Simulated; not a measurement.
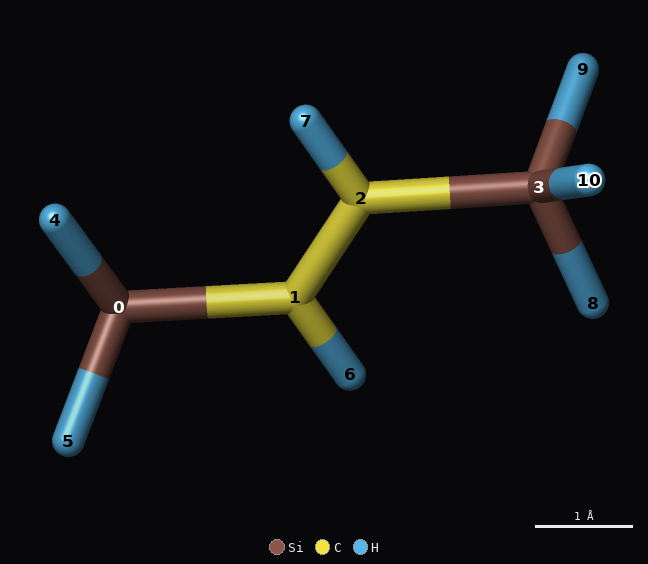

The picture shows the input geometry. Atoms are numbered from 0, in the order of the input.

Input:

```yaml
crystal:
  periodic: [false, false, false]
  atoms:
    - {symbol: Si, position_ang: [-0.499682, 2.264456, -1.003416]}
    - {symbol: C, position_ang: [-0.539953, 0.668972, -0.095644]}
    - {symbol: C, position_ang: [0.401668, -0.288283, -0.201105]}
    - {symbol: Si, position_ang: [0.302555, -1.929150, 0.669943]}
    - {symbol: H, position_ang: [0.860825, 2.602782, -1.497714]}
    - {symbol: H, position_ang: [-1.141977, 3.387813, -0.273200]}
    - {symbol: H, position_ang: [-1.418487, 0.465059, 0.518038]}
    - {symbol: H, position_ang: [1.274291, -0.087586, -0.824688]}
    - {symbol: H, position_ang: [-0.954584, -1.974974, 1.462091]}
    - {symbol: H, position_ang: [0.312465, -3.049840, -0.310120]}
    - {symbol: H, position_ang: [1.468179, -2.116149, 1.576417]}
basis:
  gaussian: {orbitals: "6-31G*"}
magnetization: {spin_polarized: true, initial_magnetization: 1}
hamiltonian: {xc: {name: PBE}}
md: {timestep: 0.5 fs, n_steps: 30, ensemble: nvt_nose_hoover, temperature: 300, initial_velocities: maxwell_boltzmann, seed: 428}
```

Command:

```sh
dft run in.yaml --threads 4 --pin off --events-out ev --progress --plain --max-ram 10444MiB
```

Result (its end):

```
mean field -17928.49977437 eV, -658.8602143344 hartree, gradient 2.0e-5 eV, S^2 0.759415; 1 other end points of the search recorded, 0 dependent functions left out
the calculation of the forces begins
reference -17928.49981807 eV, -658.8602159405 hartree; 24, 23 occupied and 58, 59 virtual orbitals, 1050 factors
md step    30: t =    15.00 fs  T =   156.1 K  F+E_penalty+E_count = -17928.49977437 eV  E_kin = 0.181651 eV  conserved = -17928.31933796 eV  (33 SCF iters)
Total energy: -17928.49981807 eV, -658.8602159405 hartree
Atom 0 at    -0.506776     2.324457    -1.021459 Å, force    -0.165014    -0.547230    -0.016287 eV/Å
Atom 1 at    -0.556306     0.714545    -0.110007 Å, force     0.260465    -1.388256     0.735493 eV/Å
Atom 2 at     0.406364    -0.306038    -0.218730 Å, force    -1.810938     0.691070     0.629671 eV/Å
Atom 3 at     0.305520    -1.989820     0.705416 Å, force     0.824143     0.716776    -0.865580 eV/Å
Atom 4 at     0.854451     2.593368    -1.545492 Å, force     0.272864     0.168443    -0.117138 eV/Å
Atom 5 at    -1.133949     3.465486    -0.307678 Å, force    -0.068078     0.219312     0.141345 eV/Å
Atom 6 at    -1.447967     0.512003     0.583139 Å, force     0.985296     0.272799    -0.848801 eV/Å
Atom 7 at     1.259530    -0.151919    -0.893879 Å, force     0.073406    -0.018210     0.032587 eV/Å
Atom 8 at    -0.912835    -2.336367     1.456095 Å, force    -0.461289     0.248221     0.266111 eV/Å
Atom 9 at     0.515550    -3.055719    -0.295012 Å, force    -0.068631    -0.385831    -0.394787 eV/Å
Atom 10 at     1.519863    -2.112567     1.549173 Å, force     0.157777     0.022906     0.437385 eV/Å
Dipole moment:    -0.039738     0.052268     0.035568 e Å
```

Self-consistency was reached.

Run time: the run behind this (11 atoms in its input) took 36 s (wall time) on 4 threads of Arm Neoverse V2. The host was shared, so the time is rough. The program was a development build.
